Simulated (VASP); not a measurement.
**How speed settings and smearing change a VASP run on GePt**

A convergence test on GePt: the speed settings and smearing. The series runs use LDA. The speed settings tried: KPAR = 1, NCORE = 1; KPAR = 1, NCORE = 2; KPAR = 1, NCORE = 8; KPAR = 2, NCORE = 1; KPAR = 2, NCORE = 4; KPAR = 8, NCORE = 1; LREAL = Auto; NSIM = 1; NSIM = 8; ALGO = Fast; ISYM = 0; PREC = Normal; LPLANE = .FALSE.. The smearing tried: ISMEAR = -1, SIGMA = 0.01; ISMEAR = -1, SIGMA = 0.05; ISMEAR = -1, SIGMA = 0.1; ISMEAR = -1, SIGMA = 0.2; ISMEAR = -1, SIGMA = 0.5; ISMEAR = 1, SIGMA = 0.01; ISMEAR = 1, SIGMA = 0.05; ISMEAR = 1, SIGMA = 0.1; ISMEAR = 1, SIGMA = 0.2; ISMEAR = 1, SIGMA = 0.5; ISMEAR = -5. The start is a cell from a database of measured crystal structures.

Calculated with VASP 6.6.1; LDA; plane waves and PAW (Ge_d, Pt).

## Step 1: The structure

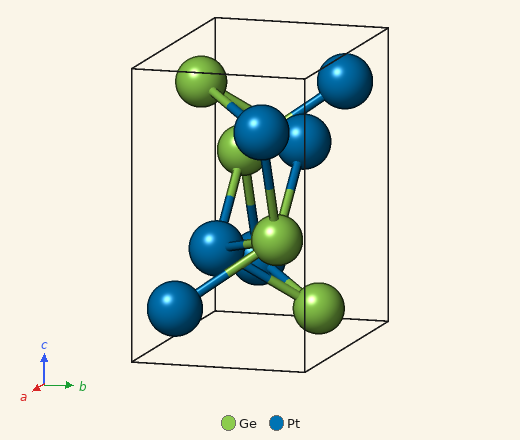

The starting structure, seen slightly off an axis (germanium green, platinum blue). Some periodic images of atoms are drawn too.

Structure file:

```cif
data_structure
_symmetry_space_group_name_H-M 'P 1'
_symmetry_Int_Tables_number 1
_cell_length_a 5.7190
_cell_length_b 3.6970
_cell_length_c 6.0840
_cell_angle_alpha 90.000
_cell_angle_beta 90.000
_cell_angle_gamma 90.000
_cell_volume 128.63
loop_
_atom_site_label
_atom_site_type_symbol
_atom_site_fract_x
_atom_site_fract_y
_atom_site_fract_z
_atom_site_occupancy
Ge1 Ge 0.18500 0.25000 0.59000 1
Ge2 Ge 0.31500 0.75000 0.09000 1
Ge3 Ge 0.68500 0.25000 0.91000 1
Ge4 Ge 0.81500 0.75000 0.41000 1
Pt5 Pt 0.99950 0.25000 0.19080 1
Pt6 Pt 0.50050 0.75000 0.69080 1
Pt7 Pt 0.49950 0.25000 0.30920 1
Pt8 Pt 0.00050 0.75000 0.80920 1
```

## Step 2: Speed settings: KPAR = 1, NCORE = 1

KPAR splits the ranks over k-points and NCORE shares a band among ranks; these and NSIM or LPLANE change the time, not the physics, while LREAL, PREC, ALGO and ISYM can move both. LDA, the lowest rung, knows the local density alone.

INCAR reads:

```
SYSTEM = GePt
PREC = Accurate
ENCUT = 410
EDIFF = 1E-06
NELM = 100
ISMEAR = -1
SIGMA = 0.05
LREAL = .FALSE.
ALGO = Normal
GGA = CA
NBANDS = 59
LASPH = .TRUE.
LORBIT = 11
LWAVE = .FALSE.
LCHARG = .FALSE.
KPAR = 1
NCORE = 1
ISIF = 2
```

POSCAR reads:

```
GePt
1.0
    5.7190000000      0.0000000000      0.0000000000
    0.0000000000      3.6970000000      0.0000000000
    0.0000000000      0.0000000000      6.0840000000
Ge Pt
4 4
Direct
    0.1850000000      0.2500000000      0.5900000000
    0.3150000000      0.7500000000      0.0900000000
    0.6850000000      0.2500000000      0.9100000000
    0.8150000000      0.7500000000      0.4100000000
    0.9995000000      0.2500000000      0.1908000000
    0.5005000000      0.7500000000      0.6908000000
    0.4995000000      0.2500000000      0.3092000000
    0.0005000000      0.7500000000      0.8092000000
```

KPOINTS reads:

```
Automatic mesh
0
Gamma
4 5 3
0 0 0
```

The projector-augmented-wave data sets are Ge_d and Pt (PBE family, release 64).

Started as:

```console
$ mpirun -np 8 vasp_std
```

Output:

```text
[banner, memory and clock lines left out]
running    8 mpi-ranks, on    1 nodes
 distrk:  each k-point on    8 cores,    1 groups
 distr:  one band on    1 cores,    8 groups

 POSCAR found type information on POSCAR GePt
 POSCAR found :  2 types and       8 ions
|                                                                             |
|           W    W    AA    RRRRR   N    N  II  N    N   GGGG   !!!           |
|           W    W   A  A   R    R  NN   N  II  NN   N  G    G  !!!           |
|           W    W  A    A  R    R  N N  N  II  N N  N  G       !!!           |
|           W WW W  AAAAAA  RRRRR   N  N N  II  N  N N  G  GGG   !            |
|           WW  WW  A    A  R   R   N   NN  II  N   NN  G    G                |
|           W    W  A    A  R    R  N    N  II  N    N   GGGG   !!!           |
|                                                                             |
|     For optimal performance we recommend to set                             |
|       NCORE = 2 up to number-of-cores-per-socket                            |
|     NCORE specifies how many cores store one orbital (NPAR=cpu/NCORE).      |
|     This setting can greatly improve the performance of VASP for DFT.       |
|     The default, NCORE=1 might be grossly inefficient on modern             |
|     multi-core architectures or massively parallel machines. Do your        |
|     Unfortunately you need to use the default for GW and RPA                |
|     calculations (for HF NCORE is supported but not extensively tested      |
|     yet).                                                                   |
|                                                                             |

|                                                                             |
|               ----> ADVICE to this user running VASP <----                  |
|                                                                             |
|     You enforced a specific xc type in the INCAR file but a different       |
|     [... a line on the potential file left out ...]
|     I HOPE YOU KNOW WHAT YOU ARE DOING!                                     |
|                                                                             |

 LDA part: xc-table for (Slater(with rela. corr.)+CA(PZ))
 , standard interpolation
|                                                                             |
|           W    W    AA    RRRRR   N    N  II  N    N   GGGG   !!!           |
|           W    W   A  A   R    R  NN   N  II  NN   N  G    G  !!!           |
|           W    W  A    A  R    R  N N  N  II  N N  N  G       !!!           |
|           W WW W  AAAAAA  RRRRR   N  N N  II  N  N N  G  GGG   !            |
|           WW  WW  A    A  R   R   N   NN  II  N   NN  G    G                |
|           W    W  A    A  R    R  N    N  II  N    N   GGGG   !!!           |
|                                                                             |
|     The number of bands has been changed from the values supplied in        |
|     The orbitals not found in the WAVECAR file will be initialized with     |
|     random numbers, which is usually adequate. For correlated               |
|     calculations, however, you should redo the groundstate calculation.     |
|     I found NBANDS = 59. Now, NBANDS = 64.                                  |
|                                                                             |

 POSCAR, INCAR and KPOINTS ok, starting setup
 FFT: planning ... GRIDC
 FFT: planning ... GRID_SOFT
 FFT: planning ... GRID
 WAVECAR not read
 entering main loop
       N       E                     dE             d eps       ncg     rms          rms(c)
DAV:   1     0.108732310401E+04    0.10873E+04   -0.34708E+04  3208   0.338E+03
DAV:   2     0.150863730248E+03   -0.93646E+03   -0.87530E+03  2304   0.954E+02
DAV:   3    -0.437616249647E+02   -0.19463E+03   -0.18460E+03  2448   0.213E+02
DAV:   4    -0.574108408138E+02   -0.13649E+02   -0.13415E+02  2736   0.664E+01
DAV:   5    -0.577647961217E+02   -0.35396E+00   -0.35355E+00  2496   0.113E+01    0.239E+01
DAV:   6    -0.553828671842E+02    0.23819E+01   -0.77467E+00  2824   0.135E+01    0.978E+00
DAV:   7    -0.551018140396E+02    0.28105E+00   -0.66956E-01  3096   0.731E+00    0.533E+00
DAV:   8    -0.550260948599E+02    0.75719E-01   -0.15356E-01  2968   0.202E+00    0.744E-01
DAV:   9    -0.550237187848E+02    0.23761E-02   -0.14774E-02  2976   0.114E+00    0.366E-01
DAV:  10    -0.550230302973E+02    0.68849E-03   -0.32921E-03  3152   0.539E-01    0.720E-02
DAV:  11    -0.550230065644E+02    0.23733E-04   -0.24986E-04  2528   0.115E-01    0.262E-02
DAV:  12    -0.550230061700E+02    0.39439E-06   -0.20555E-05  3112   0.409E-02    0.784E-03
DAV:  13    -0.550230059352E+02    0.23479E-06   -0.11023E-06  1552   0.638E-03
   1 F= -.55023006E+02 E0= -.55012068E+02  d E =-.218766E-01
```

It took 11 s on 8 MPI ranks of AMD EPYC 7R43, shared host; peak memory 0.81 GiB.

Lines that name or quote the potential files are left out of all logs, and their timing lines are given in words.

Parts of OUTCAR (step 2):

```text
ion  position               nearest neighbor table
   1  0.185  0.250  0.590-   7 2.48   8 2.51   8 2.51   5 2.65   6 2.65   6 2.65
   2  0.315  0.750  0.090-   8 2.48   7 2.51   7 2.51   6 2.65   5 2.65   5 2.65
   3  0.685  0.250  0.910-   5 2.48   6 2.51   6 2.51   7 2.65   8 2.65   8 2.65
   4  0.815  0.750  0.410-   6 2.48   5 2.51   5 2.51   8 2.65   7 2.65   7 2.65
   5  0.999  0.250  0.191-   3 2.48   4 2.51   4 2.51   1 2.65   2 2.65   2 2.65   7 2.95   7 2.95
                             8 2.97   8 2.97
   6  0.501  0.750  0.691-   4 2.48   3 2.51   3 2.51   2 2.65   1 2.65   1 2.65   8 2.95   8 2.95
                             7 2.97   7 2.97
   7  0.499  0.250  0.309-   1 2.48   2 2.51   2 2.51   3 2.65   4 2.65   4 2.65   5 2.95   5 2.95
                             6 2.97   6 2.97
   8  0.001  0.750  0.809-   2 2.48   1 2.51   1 2.51   4 2.65   3 2.65   3 2.65   6 2.95   6 2.95
                             5 2.97   5 2.97

  LATTYP: Found a simple orthorhombic cell.
 ALAT       =     3.6970000000
 B/A-ratio  =     1.5469299432
 C/A-ratio  =     1.6456586421

 Subroutine GETGRP returns: Found  8 space group operations
 (whereof  2 operations were pure point group operations)

The static configuration has the point symmetry S_2 .
 The point group associated with its full space group is D_2h.

 Found     18 irreducible k-points:

   k-points           NKPTS =     18   k-points in BZ     NKDIM =     18   number of bands    NBANDS=     64

   dimension x,y,z NGX =    40 NGY =   24 NGZ =   40
   dimension x,y,z NGXF=    80 NGYF=   48 NGZF=   80

   ENCUT  =  410.0 eV  30.13 Ry    5.49 a.u.   9.44  6.10 10.04*2*pi/ulx,y,z

   NELECT =      96.0000    total number of electrons

 k-points in reciprocal lattice and weights: Automatic mesh
   0.00000000  0.00000000  0.00000000       0.017
   0.25000000  0.00000000  0.00000000       0.033
   0.50000000  0.00000000  0.00000000       0.017
   0.00000000  0.20000000  0.00000000       0.033
   0.25000000  0.20000000  0.00000000       0.067
   0.50000000  0.20000000  0.00000000       0.033
   0.00000000  0.40000000  0.00000000       0.033
   0.25000000  0.40000000  0.00000000       0.067
   0.50000000  0.40000000  0.00000000       0.033
[...]
0.25000000  0.40000000  0.33333333       0.133
   0.50000000  0.40000000  0.33333333       0.067

 average (electrostatic) potential at core
       1 -69.5385       2 -69.5385       3 -69.5385       4 -69.5385       5 -64.9743
       6 -64.9743       7 -64.9743       8 -64.9743

 E-fermi :   9.5615

 k-point     1 :       0.0000    0.0000    0.0000
  band No.  band energies     occupation
    ...
     44       6.8363      2.00000
     45       7.0616      2.00000
     46       8.0197      2.00000
     47       8.1308      2.00000
     48       8.5746      2.00000
     49      10.1895      0.00001
     50      10.4685      0.00000
     51      12.5373      0.00000
     52      12.7355      0.00000
     53      12.9425      0.00000
    ...

 k-point     2 :       0.2500    0.0000    0.0000
  band No.  band energies     occupation
    ...
     44       6.9069      2.00000
     45       6.9135      2.00000
     46       7.6831      2.00000
     47       8.6985      2.00000
     48       9.0353      1.99995
     49      10.6657      0.00000
     50      11.2598      0.00000
     51      11.8124      0.00000
     52      12.3041      0.00000
     53      12.6066      0.00000
    ...

 k-point     3 :       0.5000    0.0000    0.0000
  band No.  band energies     occupation
    ...
     44       6.8657      2.00000
     45       7.0778      2.00000
     46       7.0778      2.00000
     47       9.5602      1.01354
     48       9.5602      1.01354
     49      10.8491      0.00000
     50      10.8491      0.00000
     51      11.8023      0.00000
     52      11.8023      0.00000
     53      13.5774      0.00000
    ...

  Total       -1.5282364     -1.2966965     -1.4464408     -0.0000000      0.0000000      0.0000000
  in kB      -19.0345394    -16.1506555    -18.0157565     -0.0000000      0.0000000      0.0000000
  external PRESSURE =     -17.7336505 kB  Pullay stress =       0.0000000 kB

  energy-cutoff  :      410.00
  volume of cell :      128.63
      direct lattice vectors                 reciprocal lattice vectors
     5.719000000  0.000000000  0.000000000     0.174855744  0.000000000  0.000000000
     0.000000000  3.697000000  0.000000000     0.000000000  0.270489586  0.000000000
     0.000000000  0.000000000  6.084000000     0.000000000  0.000000000  0.164365549

 POSITION                                       TOTAL-FORCE (eV/Angst)
 -----------------------------------------------------------------------------------
      1.05802      0.92425      3.58956         0.042459     -0.000000     -0.097954
      1.80148      2.77275      0.54756        -0.042459      0.000000     -0.097954
      3.91752      0.92425      5.53644         0.042459     -0.000000      0.097954
      4.66098      2.77275      2.49444        -0.042459      0.000000      0.097954
      5.71614      0.92425      1.16083        -0.016931     -0.000000      0.057795
      2.86236      2.77275      4.20283         0.016931     -0.000000      0.057795
      2.85664      0.92425      1.88117        -0.016931      0.000000     -0.057795
      0.00286      2.77275      4.92317         0.016931      0.000000     -0.057795
 -----------------------------------------------------------------------------------
    total drift:                                0.000000     -0.000000      0.000000

  FREE ENERGIE OF THE ION-ELECTRON SYSTEM (eV)
  ---------------------------------------------------
  free  energy   TOTEN  =       -55.0230059352 eV

  energy  without entropy=      -55.0011293415  energy(sigma->0) =      -55.01206764

 total charge
# of ion       s       p       d       tot
------------------------------------------
    1        1.123   1.151  10.104  12.378
    2        1.123   1.151  10.104  12.378
    3        1.123   1.151  10.104  12.378
    4        1.123   1.151  10.104  12.378
    5        0.654   0.626   8.194   9.474
    6        0.654   0.626   8.194   9.474
    7        0.654   0.626   8.194   9.474
    8        0.654   0.626   8.194   9.474
--------------------------------------------------
tot          7.109   7.106  73.192  87.408

[... 3 further parts left out ...]
```

The k-mesh is coarse for a metal. The PAW data sets were made with PBE, though LDA sets exist; this is a small mismatch.

Numbers from this step:

* SCF cycles: 13
* electrons: 96
* bands: 64
* irreducible k-points: 18
* symmetry operations: 8
* free energy (TOTEN): -55.0230 eV
* energy at zero smearing: -55.0121 eV
* Fermi energy: 9.562 eV
* pressure: -1.773 GPa
* metallic: yes

The series starts at -6.8765 eV an atom and -1.77 GPa, after 13 cycles in 11 s.

## Step 3: Speed settings: KPAR = 1, NCORE = 2

Changes to INCAR since step 2:

```diff
@@ -16,3 +16,3 @@
 KPAR = 1
-NCORE = 1
+NCORE = 2
 ISIF = 2
```

POSCAR is that of step 2.

KPOINTS is that of step 2.

Started as:

```console
$ mpirun -np 8 vasp_std
```

Output:

```text
[banner, memory and clock lines left out]
running    8 mpi-ranks, on    1 nodes
[...]
[... a notice as in an earlier step ...]

 LDA part: xc-table for (Slater(with rela. corr.)+CA(PZ))
 , standard interpolation
|                                                                             |
|           W    W    AA    RRRRR   N    N  II  N    N   GGGG   !!!           |
|           W    W   A  A   R    R  NN   N  II  NN   N  G    G  !!!           |
|           W    W  A    A  R    R  N N  N  II  N N  N  G       !!!           |
|           W WW W  AAAAAA  RRRRR   N  N N  II  N  N N  G  GGG   !            |
|           WW  WW  A    A  R   R   N   NN  II  N   NN  G    G                |
|           W    W  A    A  R    R  N    N  II  N    N   GGGG   !!!           |
|                                                                             |
|     The number of bands has been changed from the values supplied in        |
|     The orbitals not found in the WAVECAR file will be initialized with     |
|     random numbers, which is usually adequate. For correlated               |
|     calculations, however, you should redo the groundstate calculation.     |
|     I found NBANDS = 59. Now, NBANDS = 60.                                  |
|                                                                             |

 POSCAR, INCAR and KPOINTS ok, starting setup
[...]
entering main loop
       N       E                     dE             d eps       ncg     rms          rms(c)
DAV:   1     0.108227695172E+04    0.10823E+04   -0.35660E+04  2948   0.361E+03
DAV:   2     0.149369721510E+03   -0.93291E+03   -0.88441E+03  2160   0.945E+02
DAV:   3    -0.433734951628E+02   -0.19274E+03   -0.18066E+03  2332   0.218E+02
DAV:   4    -0.573732601280E+02   -0.14000E+02   -0.13643E+02  2584   0.686E+01
[...]
DAV:  11    -0.550230058503E+02    0.38248E-04   -0.31225E-04  2420   0.123E-01    0.280E-02
DAV:  12    -0.550230063614E+02   -0.51109E-06   -0.27485E-05  2800   0.460E-02    0.104E-02
DAV:  13    -0.550230059376E+02    0.42377E-06   -0.13906E-06  1408   0.850E-03
   1 F= -.55023006E+02 E0= -.55012068E+02  d E =-.218761E-01
```

Elapsed: 9.6 s, on 8 MPI ranks; peak memory 0.76 GiB; 72 s of CPU time.

OUTCAR, selected parts (step 3):

```text
  Total       -1.5242703     -1.2920686     -1.4426435      0.0000000      0.0000000      0.0000000
  in kB      -18.9851404    -16.0930145    -17.9684602      0.0000000      0.0000000      0.0000000
  external PRESSURE =     -17.6822050 kB  Pullay stress =       0.0000000 kB

 POSITION                                       TOTAL-FORCE (eV/Angst)
 -----------------------------------------------------------------------------------
      1.05802      0.92425      3.58956         0.042480     -0.000000     -0.097950
      1.80148      2.77275      0.54756        -0.042480     -0.000000     -0.097950
      3.91752      0.92425      5.53644         0.042480      0.000000      0.097950
      4.66098      2.77275      2.49444        -0.042480      0.000000      0.097950
      5.71614      0.92425      1.16083        -0.017153      0.000000      0.057927
      2.86236      2.77275      4.20283         0.017153      0.000000      0.057927
      2.85664      0.92425      1.88117        -0.017153      0.000000     -0.057927
      0.00286      2.77275      4.92317         0.017153      0.000000     -0.057927
 -----------------------------------------------------------------------------------
    total drift:                                0.000000     -0.000000      0.000000

  FREE ENERGIE OF THE ION-ELECTRON SYSTEM (eV)
  ---------------------------------------------------
  free  energy   TOTEN  =       -55.0230059376 eV

  energy  without entropy=      -55.0011298321  energy(sigma->0) =      -55.01206788

[... 1 part as in an earlier step ...]

[... 2 further parts left out ...]
[key lines of the parts left out:]
E-fermi :   9.5615
```

Against the first of the series the energy stays within 0.01 meV an atom; the pressure moves by +0.01 GPa, after 13 cycles in 9.6 s.

(Part 1 of 5 ends here.)

[Lines on the potential files, build, host, timing and source positions are cut from VASP's logs without a mark.]

[Logs are printed without paths, hosts, clocks, repeated set-up lines and the standing remarks that a program may print on its own settings, such as how far it seeks lower states.]

[Hosts, paths, dates, database ids (printed as entryN), source tags and the programs' standing remarks are cut or masked in the printed files.]

[A measured line is paired with the nearest computed mode of its activity, which favours agreement.]

[In band tables of VASP the shares of atoms and orbitals are scaled to a sum of 1 inside the atoms' spheres.]
